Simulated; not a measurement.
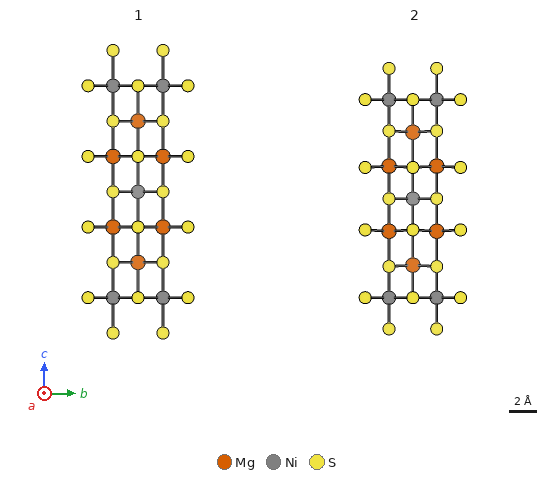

Two geometries of a crystal of Mg$_{2}$NiS$_{3}$ (a generated structure, set up in I4/mmm) (coarse preliminary run), drawn at one scale. One is the start of a relaxation, the other its converged end. A ball-and-stick model of the conventional cell (2 times the calculation's cell), seen along the a axis. Lengths and directions refer to the drawn axes.

These are results of DFT PBE, scalar-relativistic, plane waves, PAW, not measurements. Set-up: plane-wave cutoff 420 eV; k-point mesh 6 × 6 × 6; occupations gaussian; smearing width 0.1 eV; collinear spin; cell and atoms relaxed; force threshold 0.04 eV/Å; at most 70 steps.

Question: Which geometry has the lower energy?

Answer: Structure 2 is the relaxed one. After 4 accepted moves (5 points after the start) the energy has fallen by 107 meV per atom. Largest force component: 0.47 eV/Å at the start, 0.015 eV/Å at the end. Pressure: −8.49 GPa at the start and −0.02 GPa at the end. The SCF was repeated once at an unchanged geometry on a basis and grid sized afresh for the cell, which shifted the energy by 0.3 meV per atom at most. The largest moves relative to the cell, 0.13 Å, are those of S atoms. Largest moves by element: S 0.13 Å, Mg 0.03 Å. Ni stays in place. The drawn cell changes as follows: a = b 3.783 → 3.613 Å (−4.5 %), c 16.051 → 15.001 Å (−6.5 %); the volume changes by −14.8 %. Among the contacts that change: Ni–S 2.675 → 2.365 Å, Mg–S 2.675 → 2.468 Å, Ni–S 2.675 → 2.554 Å, Mg–S 2.675 → 2.556 Å. Bond angles that change, for instance: S–Mg–S 180.0° → 175.4°, Mg–S–Mg 180.0° → 175.4°, S–Mg–S 90.0° → 92.3°. The space group stays I4/mmm (No. 139). The program noted that the starting moments weren't kept. The run may lie on a higher electronic state than the lowest, so the end point isn't shown to be the ground-state structure. Cost: 2.1 min on 1 thread of Intel(R) Xeon(R) 6975P-C (Granite Rapids) (shared host), peak memory 0.83 GiB.
